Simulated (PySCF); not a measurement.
Excited-state calculation of C₅H₅NO₂Si

C₅H₅NO₂Si, computed with TDDFT CAM-B3LYP/def2-SVPD, vertical, gas phase, core orbitals frozen in the response (PySCF 2.14.0).

The geometry comes from this level: GFN2-xTB. It belongs to a series of runs on one base structure; here: constitutional isomer.

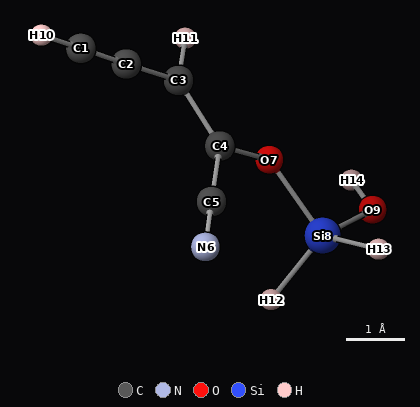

The structure (ball-and-stick view, seen at a tilt; atoms are numbered from 1 in the order of the input).

**Summary**

```csv
quantity,value
outcome,converged
total energy,−687.652838 hartree
HOMO,−8.37 eV
LUMO,−1.06 eV
dipole moment,3.25 D
mean polarisability,97.84 a.u.
lowest singlet excitation,4.78 eV
hardware,"1 CPU thread, shared host"
wall time,63 s
peak memory,1.1 GiB
```

**The input**
```
{"job": {"kind": "uv", "xc": "CAM-B3LYP", "basis": "def2-SVPD", "nstates": 8, "ntriplets": 3}, "charge": 0, "multiplicity": 1}
C      3.788260     0.166184     0.608773
C      2.651500     0.488756     0.387075
C      1.335993     0.901301     0.132956
C      0.297732     0.040980     0.059194
C      0.516797    -1.348480     0.236972
N      0.681803    -2.474878     0.375569
O     -0.949375     0.474881    -0.187148
Si    -2.376088    -0.343130    -0.253758
O     -3.439101     0.779717    -0.709727
H      4.777145    -0.125747     0.800617
H      1.162001     1.959654    -0.006553
H     -2.650070    -0.873959     1.078225
H     -2.382441    -1.318978    -1.327139
H     -3.414833     1.673227    -0.377147
```

The first line tells a small driver script what to run in PySCF; the rest is the geometry in Å.

Command:
```bash
OMP_NUM_THREADS=1 python <driver script> task.json out
```

**Log**
```
coarse grid: 13392 points
cycle   1  E = -687.3278247652  dE =  1.682e+00  |g| = 9.942e-01  |ddm| = 1.482e+01
cycle   2  E = -687.1125347210  dE =  2.153e-01  |g| = 1.465e+00  |ddm| = 3.546e+00
cycle   3  E = -687.5231722218  dE = -4.106e-01  |g| = 1.934e-01  |ddm| = 1.886e+00
cycle   4  E = -687.5293306926  dE = -6.158e-03  |g| = 1.003e-01  |ddm| = 3.591e-01
cycle   5  E = -687.5314248739  dE = -2.094e-03  |g| = 1.401e-02  |ddm| = 2.265e-01
cycle   6  E = -687.5314722398  dE = -4.737e-05  |g| = 4.282e-03  |ddm| = 6.052e-02
cycle   7  E = -687.5314770608  dE = -4.821e-06  |g| = 1.816e-03  |ddm| = 1.483e-02
final grid: 128240 points
cycle   8  E = -687.6528357608  dE = -2.782e-05  |g| = 3.103e-03  |ddm| = 1.283e-01
cycle   9  E = -687.6528341259  dE =  1.635e-06  |g| = 4.213e-03  |ddm| = 1.539e-02
cycle  10  E = -687.6528381587  dE = -4.033e-06  |g| = 3.716e-04  |ddm| = 6.893e-03
cycle  11  E = -687.6528381844  dE = -2.564e-08  |g| = 2.179e-04  |ddm| = 1.109e-03
cycle  12  E = -687.6528381951  dE = -1.076e-08  |g| = 7.958e-05  |ddm| = 5.122e-04
cycle  13  E = -687.6528381967  dE = -1.518e-09  |g| = 1.738e-05  |ddm| = 1.645e-04
cycle  14  E = -687.6528381967  dE = -7.003e-11  |g| = 6.830e-06  |ddm| = 3.997e-05
```

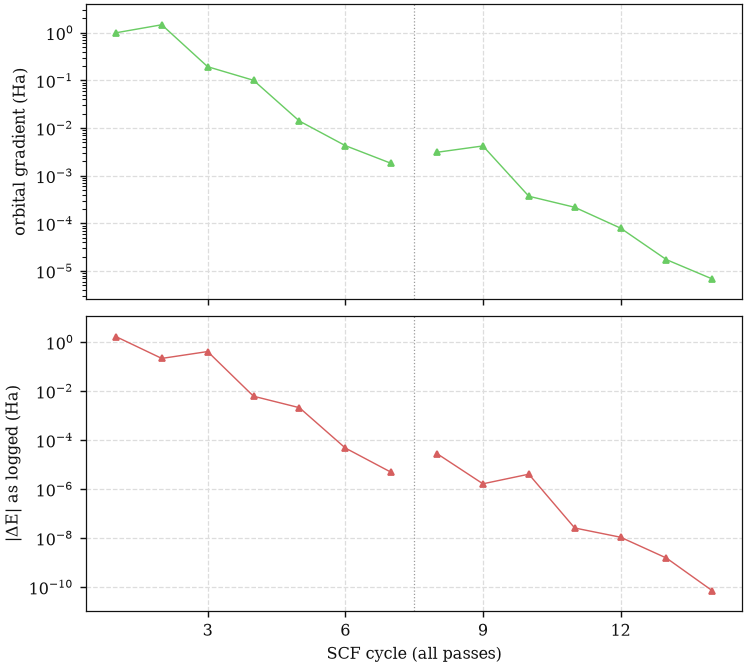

Convergence of the self-consistent field: orbital gradient and size of the energy change against the SCF cycle. The dotted line marks the change from a coarse to the final integration grid. The first 7 cycles use a coarse grid, the final grid takes over at cycle 8, and the field converges after 14 cycles in all.

```
converged SCF energy = -687.6528381967

Static polarisability (au): isotropic 97.841, principal 62.542 91.375 139.605

Singlet excitations
state   eV       nm        f      main configurations
  1   4.7757    259.6   0.41202   H->L 0.94
  2   5.0757    244.3   0.00009   H-1->L 0.95
  3   5.7137    217.0   0.00000   H->L+2 0.56, H->L+3 0.25
  4   6.2359    198.8   0.00011   H->L+3 0.31, H->L+2 0.27, H->L+4 0.11
  5   6.6990    185.1   0.00271   H-4->L 0.42, H->L+1 0.21
  6   6.7132    184.7   0.01305   H->L+1 0.38, H-4->L 0.26
  7   6.7592    183.4   0.07613   H-3->L 0.34, H-2->L 0.20, H->L+1 0.10
  8   6.9137    179.3   0.00452   H->L+3 0.32, H->L+4 0.18, H->L+1 0.17

Triplet excitations (Tamm-Dancoff, eV): 2.7148 4.8108 5.2846
```

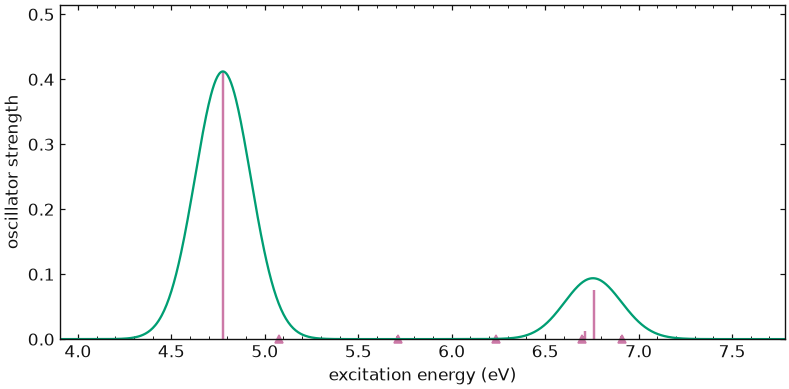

Computed excitations as sticks (degenerate states added up, dark ones marked on the axis), with a Gaussian envelope of 0.35 eV full width at half maximum, scaled to the tallest. Of the 8 states the lowest lies at 4.78 eV (f = 0.412); the strongest line is at 4.78 eV, or 260 nm (f = 0.412).

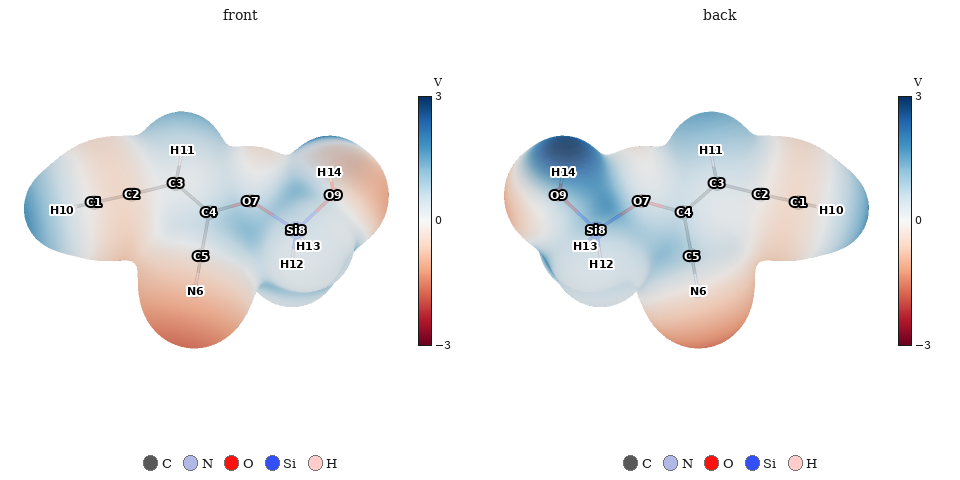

The electrostatic potential painted on the density surface at 0.002 e/bohr³, seen at a tilt and from behind; red is negative and blue positive. A positive charge is drawn to the negative regions and a negative charge to the positive ones. Its dipole moment is 3.25 D.

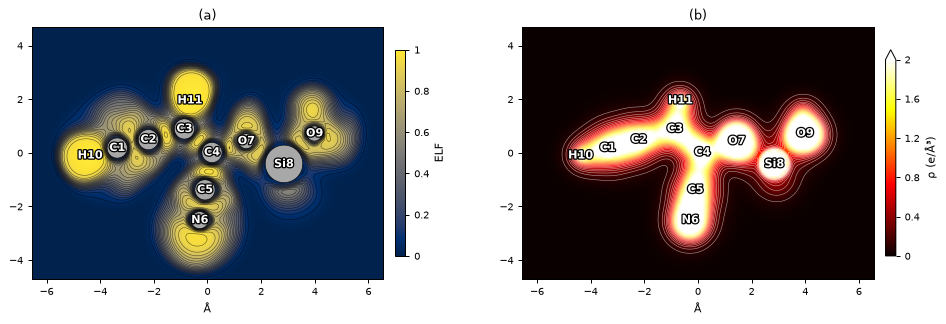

(a) ELF; (b) total electron density on the plane of atoms C4, C3 and H11. Grey discs, where drawn, cover atomic cores. The section cuts through C, N, O, Si and H sites. C–N (1.15 Å): ρ is about 3.6 e/Å³ halfway; the ELF peaks at about 0.90 between the atoms; a multiple bond by its length, whose ELF region spreads away from the axis. C–C (1.20 Å): ρ at the midpoint is about 2.7 e/Å³; the ELF peaks at about 0.85 between the atoms (a multiple bond by its length, whose ELF region spreads away from the axis).

Hardware: one thread of Arm Neoverse V1. The machine was shared with other jobs.
